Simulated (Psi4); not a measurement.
# FH2Sn (SMILES [F][SnH2]) at UB2PLYP/def2-TZVPP (core potential)

What is the vertical ionisation energy of FH2Sn at UB2PLYP/def2-TZVPP (core potential)? 

The results are computed with Psi4 1.11.

### 1 Starting point

FH2Sn has 4 atoms, charge 0, and is taken as a doublet. As SMILES, `[F][SnH2]`. The coordinates come from a PBE0-D4/def2-TZVP relaxation.

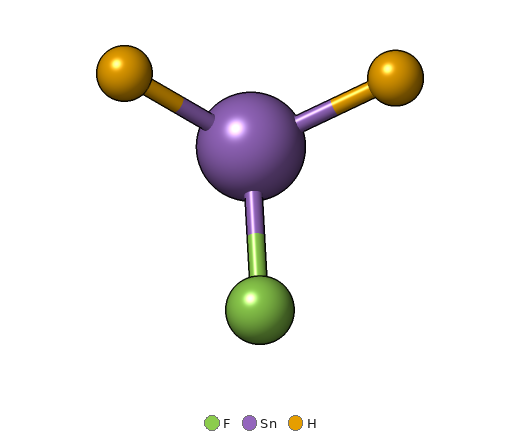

Viewed from a chosen angle; fluorine green, tin purple, hydrogen amber.

### 2 A single-point energy at UB2PLYP/def2-TZVPP (core potential)

The input, fh2sn.xyz:

```xyz
4
FH2Sn
F     -1.552600    -0.190000     0.640700
Sn     0.028300    -0.242200    -0.468300
H      1.184100    -1.054400     0.524100
H      0.395700     1.426200    -0.716700
```

The input, calc.py:

```python
import psi4

psi4.set_memory(1600000000)
psi4.set_num_threads(1)
psi4.set_output_file('run.log', False)

with open('fh2sn.xyz') as f:
    atoms = ''.join(f.readlines()[2:])
geom = psi4.geometry('0 2\n' + atoms + 'symmetry c1\nno_reorient\nno_com')

options = {'basis': 'def2-TZVPP', 'reference': 'uks', 'puream': True, 'e_convergence': 1e-09, 'd_convergence': 1e-08, 'scf_type': 'pk', 'dft_radial_points': 99, 'dft_spherical_points': 590, 'num_frozen_docc': 5, 'maxiter': 200}
psi4.set_options(options)

energy_value, wavefunction = psi4.energy("b2plyp", return_wfn=True)
print('E =', round(energy_value, 9))
for k, v in sorted(psi4.core.scalar_variables().items()):
    print(f'{k:45s} {v:18.10f}')
```

The run is started by

```
$ python calc.py
```

run.log (excerpt; [...] marks lines left out):

```text
[...]
    !!!  WARNING: ECP capability is in beta. Please check occupations closely.  !!!
[...]
 WARNING: Atomic UHF is not converging! Try casting from a smaller basis or call Rob at CCMST.
[... 10 lines left out ...]
[...]
   @UKS iter   2:  -314.78093394964463    2.61027e-03   6.47332e-03 DIIS/ADIIS
[...]
   @UKS iter  14:  -314.92556958744206   -2.61480e-12   3.74593e-09 DIIS
[...]
   @S^2 Expected:                7.500000000E-01
[...]
```

On the terminal:

```text
Memory set to   1.490 GiB by Python driver.
  Threads set to 1 by Python driver.
E = -315.107411235
B2PLYP DOUBLE-HYBRID CORRECTION ENERGY             -0.1818416471
B2PLYP TOTAL ENERGY                              -315.1074112346
CURRENT ENERGY                                   -315.1074112346
CURRENT REFERENCE ENERGY                         -314.9255695874
DD SOLVATION ENERGY                                 0.0000000000
DFT FUNCTIONAL TOTAL ENERGY                      -314.9255695874
DFT TOTAL ENERGY                                 -315.1074112346
DFT VV10 ENERGY                                     0.0000000000
DFT XC ENERGY                                     -14.0647569460
DOUBLE-HYBRID CORRECTION ENERGY                    -0.1818416471
GRID ELECTRONS ALPHA                               17.0000001652
GRID ELECTRONS BETA                                16.0000001752
GRID ELECTRONS TOTAL                               33.0000003404
NUCLEAR REPULSION ENERGY                           71.2249613742
ONE-ELECTRON ENERGY                              -659.2664351850
PCM POLARIZATION ENERGY                             0.0000000000
PE ENERGY                                           0.0000000000
SCF ITERATION ENERGY                             -314.9255695874
SCF ITERATIONS                                     14.0000000000
SCF TOTAL ENERGY                                 -314.9255695874
TWO-ELECTRON ENERGY                               287.1806611692
XC GRID RADIAL POINTS                              99.0000000000
XC GRID SPHERICAL POINTS                          590.0000000000
XC GRID TOTAL POINTS                           224522.0000000000
```

It took 14 s on 1 thread of Intel Xeon 6975P-C (Granite Rapids), shared host; peak memory 0.55 GiB.

### 3 The singlet cation, same level

The input, input.json:

```json
{
  "schema_name": "qcschema_input",
  "schema_version": 1,
  "molecule": {
    "schema_name": "qcschema_molecule",
    "schema_version": 2,
    "symbols": ["F", "Sn", "H", "H"],
    "geometry": [-2.93398878, -0.35904796, 1.21074753, 0.05347925, -0.45769167, -0.88495874, 2.2376247, -1.99252723, 0.99040546, 0.74776463, 2.6951274, -1.35436671],
    "molecular_charge": 1,
    "molecular_multiplicity": 1,
    "fix_symmetry": "c1"
  },
  "driver": "energy",
  "model": {
    "method": "b2plyp",
    "basis": "def2-TZVPP"
  },
  "keywords": {
    "reference": "rks",
    "puream": true,
    "e_convergence": 1e-09,
    "d_convergence": 1e-08,
    "scf_type": "pk",
    "dft_radial_points": 99,
    "dft_spherical_points": 590,
    "num_frozen_docc": 5
  }
}
```

The run is started by

```
$ psi4 --qcschema input.json -n 1 --memory 1600MB
```

stdout (excerpt; [...] marks lines left out):

```text
[...]
                   'protocols': {'error_correction': {'default_policy': True, 'policies': None},
                                 'native_files': 'none',
[...]
 WARNING: Atomic UHF is not converging! Try casting from a smaller basis or call Rob at CCMST.
[... 10 lines left out ...]
[...]
   @RKS iter   1:  -314.48744540425656   -1.25332e+00   5.24733e-03 ADIIS/DIIS
[...]
   @RKS iter  11:  -314.59448948466320   -5.82645e-11   1.22308e-08 DIIS
[...]
  @RKS Final Energy:  -314.59448948466576
[...]
    Number of basis functions: 320
[...]
```

The result, in JSON:

```text
{
 "driver": "energy",
 "model": {
  "method": "b2plyp",
  "basis": "def2-TZVPP"
 },
 "success": true,
 "return_result": -314.77653582593416,
 "properties": {
  "calcinfo_nbasis": 109,
  "calcinfo_nmo": 109,
  "calcinfo_nalpha": 16,
  "calcinfo_nbeta": 16,
  "calcinfo_natom": 4,
  "nuclear_repulsion_energy": 71.22496143223431,
  "return_energy": -314.77653582593416,
  "scf_one_electron_energy": -650.2828350814142,
  "scf_two_electron_energy": 278.3827264694876,
  "scf_xc_energy": -13.919342304973467,
  "scf_dipole_moment": [1.258133522083595, -0.21094597771522983, -1.2213026019137203],
  "scf_total_energy": -314.59448948466576,
  "scf_iterations": 12
 }
}
```

Wall time 9.3 s (1 thread of Intel Xeon 6975P-C (Granite Rapids), shared host); peak memory 0.56 GiB.

### 4 Outcome

Level: UB2PLYP/def2-TZVPP (core potential), 5 core orbitals frozen.

| quantity | value |
| --- | --- |
| doublet FH2Sn: total energy | -315.10741 Eh |
| doublet FH2Sn: HOMO energy (SCF part's orbitals) (highest over α and β) | -7.69 eV |
| doublet FH2Sn: LUMO energy (SCF part's orbitals) (lowest over α and β) | -2.48 eV |
| doublet FH2Sn: ⟨S²⟩ | 0.754 |
| singlet cation: total energy | -314.77654 Eh |
| singlet cation: HOMO energy (SCF part's orbitals) | -17.26 eV |
| singlet cation: LUMO energy (SCF part's orbitals) | -10.30 eV |
| singlet cation: HOMO–LUMO gap (SCF part's orbitals) | 6.96 eV |
| vertical ionisation energy (to the singlet cation) | 9.004 eV |

What this shows: The vertical ionisation energy comes to 9.00 eV (208 kcal/mol). The negative HOMO energy of the first species, 7.69 eV, lies 1.31 eV below that difference.
